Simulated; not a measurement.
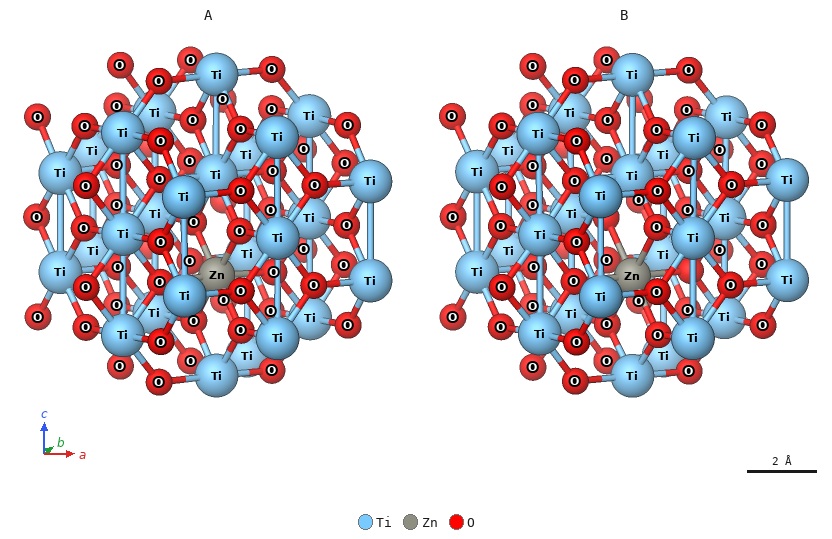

Two geometries of a defect cell of composition Ti$_{23}$ZnO$_{48}$, drawn at one scale. One is the start of a relaxation, the other its converged end. A ball-and-stick model of the atoms within 5.8 Å of the atom that moves most (axes of the cell of the calculation (origin shifted)), seen slightly off an axis.

These are results of DFT, PBEsol, PAW, plane waves, not measurements. Set-up: plane-wave cutoff 420 eV; k-point mesh 1 × 1 × 1; mesh shifted by (0.25, 0.25, 0.25); collinear spin; atoms relaxed in a fixed cell; force threshold 0.03 eV/Å; at most 80 steps.

**Which geometry has the lower energy?**

Structure B is the relaxed one. The atoms of the start lie slightly off their symmetric places, so part of the fall in energy undoes that. An O atom moves most: 0.17 Å along [−2 0 3]. Largest moves by element: O 0.17 Å, Ti 0.07 Å, Zn 0.03 Å. The cell doesn't change. Near-neighbour distances that change, for instance: O–Zn 1.888 → 2.064 Å, O–Ti 2.012 → 1.850 Å, O–Ti 1.996 → 1.862 Å, O–Zn 1.928 → 2.054 Å. Among the angles between lasting bonds that change: Ti–O–Ti 128.2° → 137.0°, Ti–O–Ti 129.6° → 137.7°, Ti–O–Ti 130.5° → 137.9°. After 8 geometry steps the energy has fallen by 1.445 eV per cell of the calculation. The largest force component goes from 1.8 to 0.025 eV/Å. The program noted that the starting moments weren't kept.

Cost: the PBEsol relaxation behind this (72 atoms in its input) needed 13 s on one NVIDIA GB200 GPU, with 8 threads of Arm Neoverse V2. The command was `dft run in.yaml --threads 8 --pin off --max-ram 118750MiB --runs-dir r --events-out ev --progress --plain --backend cuda --devices 0, --max-vram 170GiB`. The host was shared, and the program was a development build.
